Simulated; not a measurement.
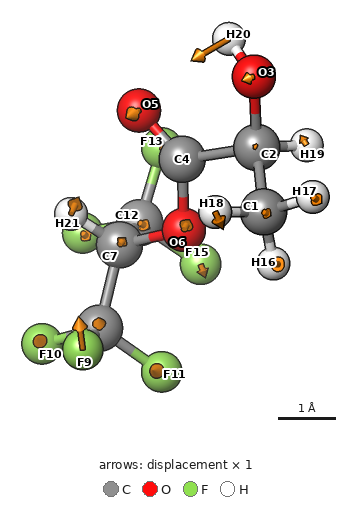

A relaxation of C₆H₆F₆O₃ (coarse preliminary run). The starting structure is drawn; orange arrows show the displacements, at their true length. The two geometries are superimposed by the best rigid fit.

The picture is a ball-and-stick view, seen from a free direction.

The start comes from a force field.

Method: RKS PBE-D4/def2-SVP. (force threshold 0.03 eV/Å; at most 200 steps)

> What did the optimiser do to the structure, and how much energy did it gain?

An H atom moves most after the best rigid fit: 0.93 Å. By element the largest moves are H 0.93 Å, F 0.69 Å, O 0.44 Å, C 0.33 Å. Some distances before and after: C–H 1.012 → 1.107 Å, C–C 1.604 → 1.521 Å, C–O 1.486 → 1.421 Å, C–O 1.161 → 1.215 Å. Bond angles that change, for instance: C–C–C 107.9° → 115.2°, H–C–H 101.0° → 108.2°, O–C–O 129.0° → 124.1°. Among other motions, groups turn about C–O by about 35°, C–O by about 35°. After 13 geometry steps the energy has fallen by 93.3 kJ/mol. Largest force component: 5.5 eV/Å at the start, 0.011 eV/Å at the end. The run took about 12 s of wall time on a shared GPU.

Hardware: one NVIDIA H100 GPU, with 11 threads (processor not recorded). The program was a development build.
